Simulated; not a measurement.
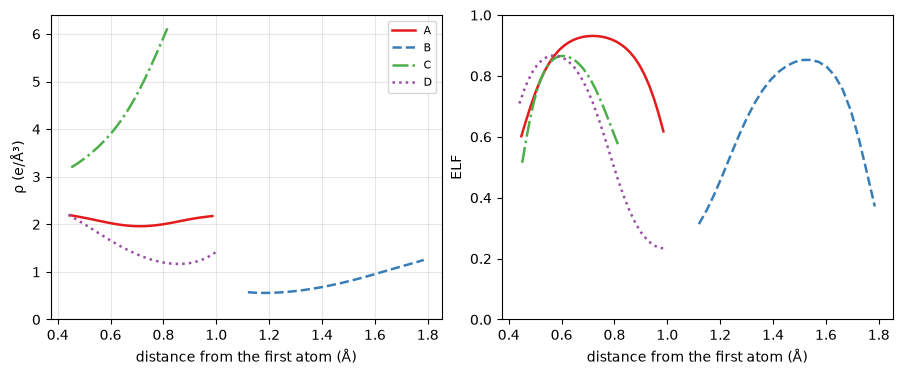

The picture shows: C₈H₈O₂RuS (Ru(C5H4Me)(CO)2(SH)). Electron density and ELF along straight lines between neighbouring atoms. The curves leave out the atomic cores.

Geometry: PBE-D4/def2-SVP; core potentials replace the inner electrons of Ru.

Theory: RKS PBE0-D4/def2-TZVP.

The calculation's input:

```
crystal:
  periodic: [false, false, false]
  atoms:
    - {symbol: Ru, position_ang: [0.508029, 0.297765, -0.768815]}
    - {symbol: C, position_ang: [-0.681084, -0.412982, 1.112132]}
    - {symbol: C, position_ang: [-2.147044, -0.704831, 1.170006]}
    - {symbol: C, position_ang: [0.361155, -1.356430, 0.800711]}
    - {symbol: C, position_ang: [1.630293, -0.677266, 0.906841]}
    - {symbol: C, position_ang: [1.374253, 0.687210, 1.262187]}
    - {symbol: C, position_ang: [-0.056832, 0.849413, 1.384908]}
    - {symbol: H, position_ang: [-2.746420, 0.210279, 1.007297]}
    - {symbol: H, position_ang: [-2.407879, -1.116848, 2.167535]}
    - {symbol: H, position_ang: [-2.440933, -1.449185, 0.405332]}
    - {symbol: H, position_ang: [0.208854, -2.413174, 0.551328]}
    - {symbol: H, position_ang: [2.618276, -1.131104, 0.761650]}
    - {symbol: H, position_ang: [2.130120, 1.460504, 1.444493]}
    - {symbol: H, position_ang: [-0.582868, 1.773111, 1.654357]}
    - {symbol: C, position_ang: [1.399743, -0.520675, -2.173666]}
    - {symbol: O, position_ang: [1.974431, -1.059288, -3.031048]}
    - {symbol: C, position_ang: [0.758001, 1.975923, -1.522774]}
    - {symbol: O, position_ang: [0.917008, 3.043609, -1.958362]}
    - {symbol: S, position_ang: [-1.585593, 0.068192, -1.961305]}
    - {symbol: H, position_ang: [-1.231518, 0.475779, -3.212787]}
basis:
  gaussian: {orbitals: def2-TZVP, fitting: {mean_field: def2-universal-jkfit}, initial_orbitals: start.molden}
hamiltonian: {xc: pbe0, dispersion: d4}
scf: {omitted_lower_state_checks: [starts]}
output: {orbitals: {seedname: orbitals}}
```

Run with:

```sh
dft run in.yaml --threads 2 --pin off --events-out ev --progress --plain --max-ram 32768MiB --backend cuda --devices 0, --max-vram 18GiB
```

**Which curve belongs to which contact (C–C, C–O, C–Ru and Ru–S)? The first atom named is at distance zero.**

Curve A: C–C (1.43 Å): the density is about 2 e/Å³ at the midpoint; the ELF peaks at about 0.95 between the atoms; localised, covalent bonding. Curve B: Ru–S (2.42 Å): ρ is about 0.56 e/Å³ halfway; the ELF peaks at about 0.85 in the valence shell of S, 0.9 Å from its nucleus, and is about 0.50 at the midpoint. Curve C: C–O (1.16 Å): ρ is about 3.8 e/Å³ halfway; the ELF peaks at about 0.85 between the atoms (a multiple bond). Curve D: C–Ru (1.85 Å): ρ at the midpoint is about 1.2 e/Å³; the ELF peaks at about 0.85 in the valence shell of C, 0.6 Å from its nucleus, and is about 0.25 at the midpoint.

Timing: the PBE0-D4/def2-TZVP single point behind this (20 atoms in its input) needed 4.5 s (wall time) on one NVIDIA H100 GPU, with 2 threads of AMD EPYC 7R13. The host and GPU were shared, so the time is rough. The program was a development build.
